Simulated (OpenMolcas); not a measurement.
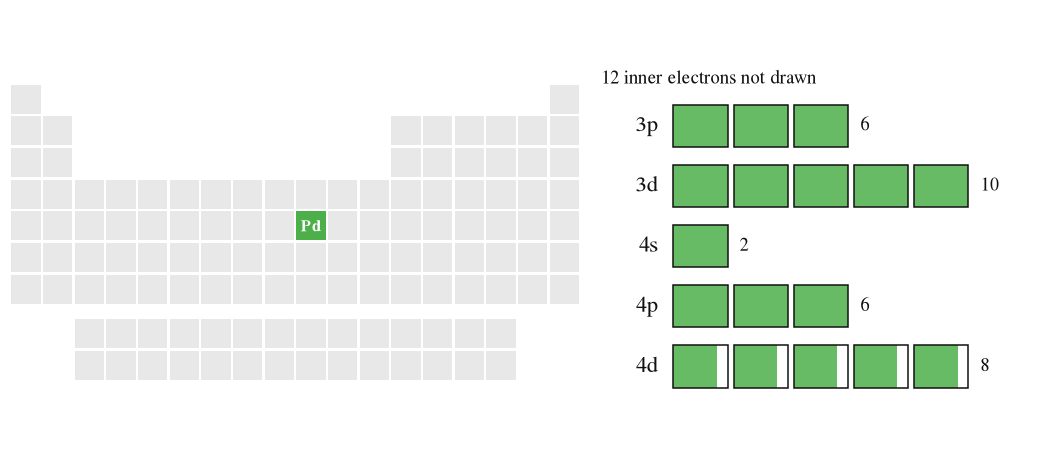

*Left, the place of palladium in the periodic table; right, the outer shells of the leading configuration of the lowest level: a box for each of the 2l + 1 orbitals, shaded by the share of the shell that is filled, with the electron count at the right.*

# Pd²⁺ complex: multiconfigurational calculation

Pd²⁺ with 6 ligands (OH; octahedron, 2.19 Å), neutralised by 6 outer point charges of +0.67 e, whose field is part of the energies. Computed at this level: state-averaged SS-CASPT2, IPEA shift 0.25, imaginary shift 0.1 hartree, closed shells 4s 4p of the metal and the valence shells of the ligands correlated, active space 8 electrons in the shell 4d, basis ANO-RCC-VTZP on the metal and ANO-RCC-VDZP on the ligands, DKH2 scalar Hamiltonian, spin-orbit coupling by RASSI with atomic mean-field integrals (OpenMolcas).

### Input
```
&GATEWAY
Coord
13

Pd 0.0 0.0 0.0
O 2.190000 0.000000 0.000000
H 2.599940 0.879119 0.000000
O 0.000000 2.190000 0.000000
H 0.000000 2.599940 0.879119
O -2.190000 0.000000 0.000000
H -2.599940 -0.879119 0.000000
O 0.000000 -2.190000 0.000000
H 0.000000 -2.599940 -0.879119
O 0.000000 0.000000 2.190000
H 0.879119 0.000000 2.599940
O 0.000000 0.000000 -2.190000
H -0.879119 0.000000 -2.599940
Basis=Pd.ANO-RCC-VTZP,H.ANO-RCC-VDZP,O.ANO-RCC-VDZP
Group=XYZ
NoMove
AngMom=0.0 0.0 0.0
AMFI
RICD
XField
3 Angstrom 0
5.990000 0.000000 0.000000 0.666667
0.000000 5.990000 0.000000 0.666667
0.000000 0.000000 5.990000 0.666667
&SEWARD
&RASSCF
FileOrb=start.orb
Symmetry=1
Spin=3
nActEl=8 0 0
Inactive=24 24
Ras2=5 0
CIRoot=10 10 1
SDav=10
CIMx=300
Iter=150 100
PrWF=0.3
OrbListing=Nothing
MaxOrb=0
LevShft=1.0
>>> COPY $Project.JobIph JOB001
&RASSCF
FileOrb=start.orb
Symmetry=1
Spin=1
nActEl=8 0 0
Inactive=24 24
Ras2=5 0
CIRoot=15 15 1
SDav=15
CIMx=300
Iter=150 100
PrWF=0.3
OrbListing=Nothing
MaxOrb=0
LevShft=1.0
>>> COPY $Project.JobIph JOB002
&RASSI
NrOfJobIphs=2 10 15
1 2 3 4 5 6 7 8 9 10
1 2 3 4 5 6 7 8 9 10 11 12 13 14 15
IphNames
JOB001
JOB002
EJob
SpinOrbit
DIPRint=1.0
SOCoupling=1000.0
Subsets=2
Property=9
'ANGMOM' 1 'ANGMOM' 2 'ANGMOM' 3 'MLTPL  1' 1 'MLTPL  1' 2 'MLTPL  1' 3
'AMFI' 1 'AMFI' 2 'AMFI' 3
SOProperty=3
'ANGMOM' 1 'ANGMOM' 2 'ANGMOM' 3
>>> COPY JOB001 $Project.JobIph
&CASPT2
Multistate=10 1 2 3 4 5 6 7 8 9 10
NoMult
Frozen=11 9
IPEA=0.25
Imaginary=0.1
MaxIter=60
WThr=0.0 0.3 0.05
PrWF=0.5
NoMix
>>> COPY JOB002 $Project.JobIph
&CASPT2
Multistate=15 1 2 3 4 5 6 7 8 9 10 11 12 13 14 15
NoMult
Frozen=11 9
IPEA=0.25
Imaginary=0.1
MaxIter=60
WThr=0.0 0.3 0.05
PrWF=0.5
NoMix
```

The file start.orb holds starting orbitals from an earlier step. A driver script formed the levels outside the program, from RASSI's spin-orbit matrix and the CASPT2 energies (for multi-state variants, the effective Hamiltonian), averaged over the components of each term or state. The log and the time are those of the CASPT2 step.

Command:
```bash
OMP_NUM_THREADS=1 MOLCAS_MEM=2457 MOLCAS_PROJECT=a pymolcas a.inp > a.log  # once for each step of the input, in one work folder
```

### Log (extracts)
```
--- CASPT2 ---
Orbital specifications:
      -----------------------

      Symmetry species                           1   2
                                                ag  au
      Frozen orbitals                           11   9
      Inactive orbitals                         13  15
      Active orbitals                            5   0
      Secondary orbitals                        64  65
      Deleted orbitals                           0   0
      Number of basis functions                 93  89
Type of calculation                        SS-CASPT2
      Fock operator                              state-specific
      IPEA shift                                 0.25
      Real shift                                 0.00
      Imaginary shift                            0.10
      The input orbitals will be transformed to quasi-canonical
Reference energy:       -5495.5943975088
      E2 (Non-variational):      -1.9742224293
      Shift correction:          -0.0020014768
      E2 (Variational):          -1.9762239060
      Total energy:           -5497.5706214148
      Residual norm:              0.0000001774
      Reference weight:           0.64534
      Contributions to the CASPT2 correlation energy
      Active & Virtual Only:         -0.2103102943
      One Inactive Excited:          -0.3195610472
      Two Inactive Excited:          -1.4443510878
Reference energy:       -5495.5410095051
      E2 (Non-variational):      -1.9688050740
      Shift correction:          -0.0020187279
      E2 (Variational):          -1.9708238019
      Total energy:           -5497.5118333070
      Residual norm:              0.0000006541
      Reference weight:           0.64551
      Contributions to the CASPT2 correlation energy
      Active & Virtual Only:         -0.2086097757
      One Inactive Excited:          -0.3234511848
      Two Inactive Excited:          -1.4367441135
::    CASPT2 Root  1     Total energy:  -5497.57062141
::    CASPT2 Root  2     Total energy:  -5497.51183331
::    CASPT2 Root  3     Total energy:  -5497.51181407
::    CASPT2 Root  4     Total energy:  -5497.51164624
::    CASPT2 Root  5     Total energy:  -5497.48210463
::    CASPT2 Root  6     Total energy:  -5497.47909238
::    CASPT2 Root  7     Total energy:  -5497.47894023
::    CASPT2 Root  8     Total energy:  -5497.43534242
::    CASPT2 Root  9     Total energy:  -5497.43535803
::    CASPT2 Root 10     Total energy:  -5497.42879737
--- CASPT2 ---
Orbital specifications:
      -----------------------

      Symmetry species                           1   2
                                                ag  au
      Frozen orbitals                           11   9
      Inactive orbitals                         13  15
      Active orbitals                            5   0
      Secondary orbitals                        64  65
      Deleted orbitals                           0   0
      Number of basis functions                 93  89
Type of calculation                        SS-CASPT2
      Fock operator                              state-specific
      IPEA shift                                 0.25
      Real shift                                 0.00
      Imaginary shift                            0.10
      The input orbitals will be transformed to quasi-canonical
Reference energy:       -5495.5348356013
      E2 (Non-variational):      -1.9968996150
      Shift correction:          -0.0021484450
      E2 (Variational):          -1.9990480601
      Total energy:           -5497.5338836614
      Residual norm:              0.0000002736
      Reference weight:           0.64002
      Contributions to the CASPT2 correlation energy
      Active & Virtual Only:         -0.2144560428
      One Inactive Excited:          -0.3335348656
      Two Inactive Excited:          -1.4489087067
Reference energy:       -5495.5348356013
      E2 (Non-variational):      -1.9969422489
      Shift correction:          -0.0021482515
      E2 (Variational):          -1.9990905004
      Total energy:           -5497.5339261017
      Residual norm:              0.0000002999
      Reference weight:           0.64000
      Contributions to the CASPT2 correlation energy
      Active & Virtual Only:         -0.2145419778
      One Inactive Excited:          -0.3334950004
      Two Inactive Excited:          -1.4489052707
::    CASPT2 Root  1     Total energy:  -5497.53388366
::    CASPT2 Root  2     Total energy:  -5497.53392610
::    CASPT2 Root  3     Total energy:  -5497.50070179
::    CASPT2 Root  4     Total energy:  -5497.47092447
::    CASPT2 Root  5     Total energy:  -5497.47146061
::    CASPT2 Root  6     Total energy:  -5497.47042102
::    CASPT2 Root  7     Total energy:  -5497.45677114
::    CASPT2 Root  8     Total energy:  -5497.45644614
::    CASPT2 Root  9     Total energy:  -5497.45713224
::    CASPT2 Root 10     Total energy:  -5497.39182051
::    CASPT2 Root 11     Total energy:  -5497.39183586
::    CASPT2 Root 12     Total energy:  -5497.39238316
::    CASPT2 Root 13     Total energy:  -5497.38968744
::    CASPT2 Root 14     Total energy:  -5497.38973198
::    CASPT2 Root 15     Total energy:  -5497.31855759
```

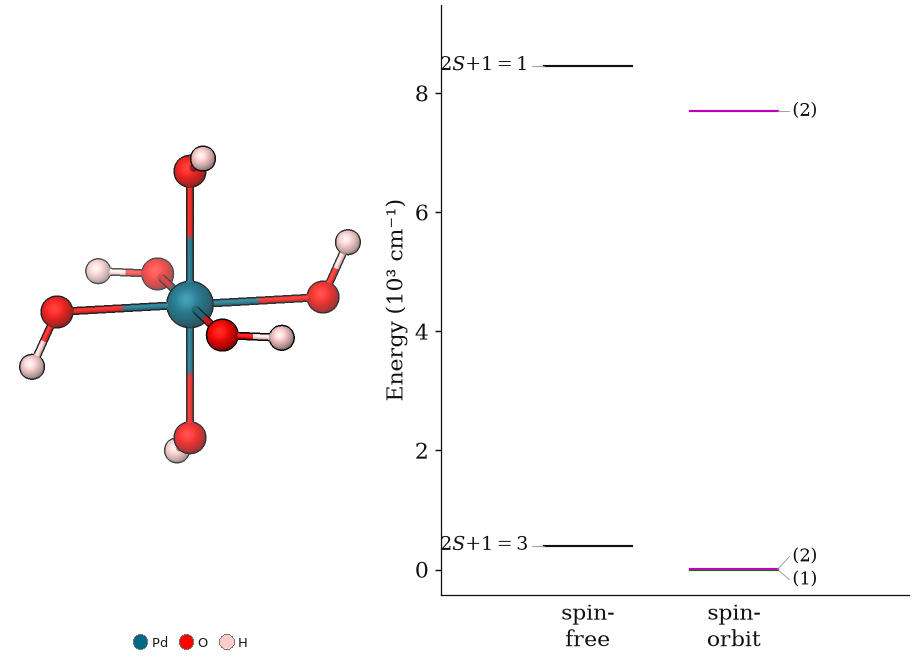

*Pd²⁺ (4d⁸) with 6 ligands, OH⁻, at 2.19 Å (arrangement: octahedron, Ci), neutralised by outer point charges of +0.67 e, and its levels. Labels give the representation in O, Td, D4 or D3 as the site allows (double group for half-integer spin) where it could be assigned and, in brackets, the degeneracy; spin-free states, where drawn, share the zero of the spin-orbit levels.*

The ground level is non-degenerate, 100 % from states of spin multiplicity 3. The next level lies at 6.8 cm⁻¹.

### Summary

- outcome: converged
- energy of the lowest spin-free term: −5497.57062 hartree
- energy of the lowest spin-orbit level: −5497.57245 hartree
- CASPT2 correlation energy: −1.9762 hartree
- largest spread among components of a term: 117.7 cm⁻¹
- lowest reference weight: 0.636
- hardware: 1 thread of Arm Neoverse V1, 24 GiB of memory available, shared host
- wall time: 3.3 min
- peak memory: 0.4 GiB

### Remarks

The components of ¹ (unassigned), which symmetry makes degenerate, are split by 118 cm⁻¹ in CASPT2, and those of 1 more by over 50 cm⁻¹. This is an artefact; the levels of such states rest on averages and are uncertain by about as much. To bear in mind: distances are set from ionic radii, not optimised.
